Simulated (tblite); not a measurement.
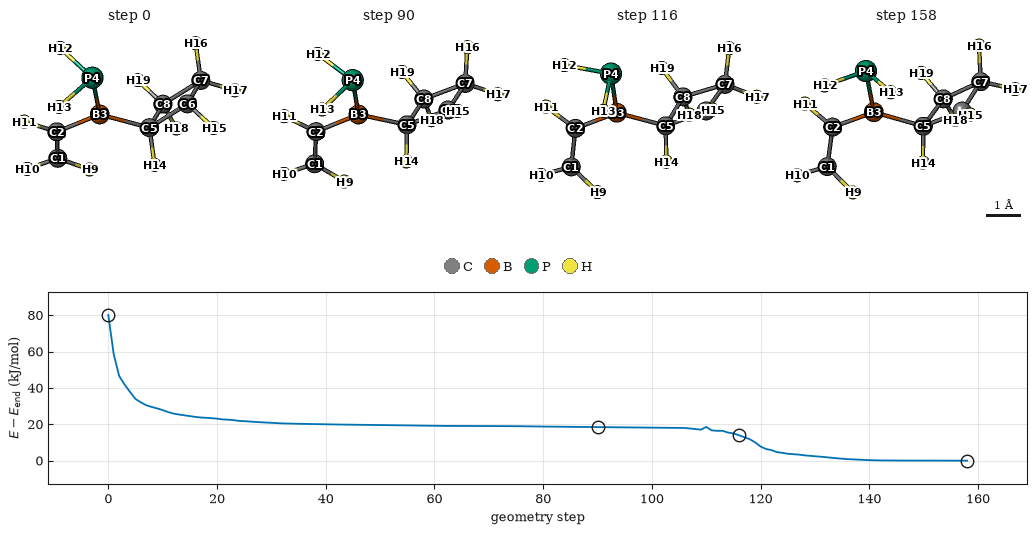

Frames of a relaxation of C6H11BP (multiplicity 2), marked on the history of the run. A ball-and-stick model, seen from a free direction.

Level of theory: GFN2-xTB geometry optimisation, gas phase (tblite). 

Question: What happens along the run?

Answer: H13 moves most after the best rigid fit: 1.68 Å. Largest moves by element: H 1.68 Å, P 0.49 Å, C 0.38 Å, B 0.27 Å. Among the contacts that change: P4–H12 1.457 → 1.384 Å, B3–P4 1.950 → 1.887 Å, P4–H13 1.437 → 1.379 Å, C5–C6 1.529 → 1.478 Å. Bond angles that change, for instance: C5–C6–H15 111.0° → 132.5°, C7–C6–H15 110.7° → 131.9°, B3–P4–H12 93.1° → 99.6°. Groups turn about B3–P4 by about 80°, C2–B3 by about 30°. The energy falls by 80.1 kJ/mol in 158 geometry steps. From step 0 to 90: H15 moves most (0.87 Å), energy −61.6 kJ/mol. From step 90 to 116: H13 moves most (0.66 Å), energy −4.45 kJ/mol. From step 116 to 158: H13 moves most (1.01 Å), energy −14.0 kJ/mol.

| step | E − E(0), kJ/mol |
| --- | --- |
| 0 | 0.00 |
| 1 | -21.56 |
| 2 | -33.53 |
| 3 | -38.26 |
| 4 | -42.29 |
| 5 | -46.14 |
| 6 | -48.03 |
| 7 | -49.63 |
| 8 | -50.54 |
| 9 | -51.36 |
| 10 | -52.28 |
| 18 | -56.51 |
| 26 | -58.57 |
| 33 | -59.69 |
| 41 | -60.13 |
| 49 | -60.48 |
| 57 | -60.76 |
| 65 | -61.01 |
| 72 | -61.06 |
| 80 | -61.32 |
| 88 | -61.56 |
| 96 | -61.78 |
| 103 | -61.96 |
| 111 | -63.41 |
| 119 | -70.02 |
| 127 | -76.75 |
| 135 | -79.04 |
| 142 | -79.94 |
| 150 | -80.06 |
| 158 | -80.09 |

Run time: the GFN2-xTB geometry optimisation behind this (19 atoms in its input) took 1.1 s (wall time) on one thread of Arm Neoverse V2, with a peak memory of 0.18 GiB. The host was shared with other jobs.
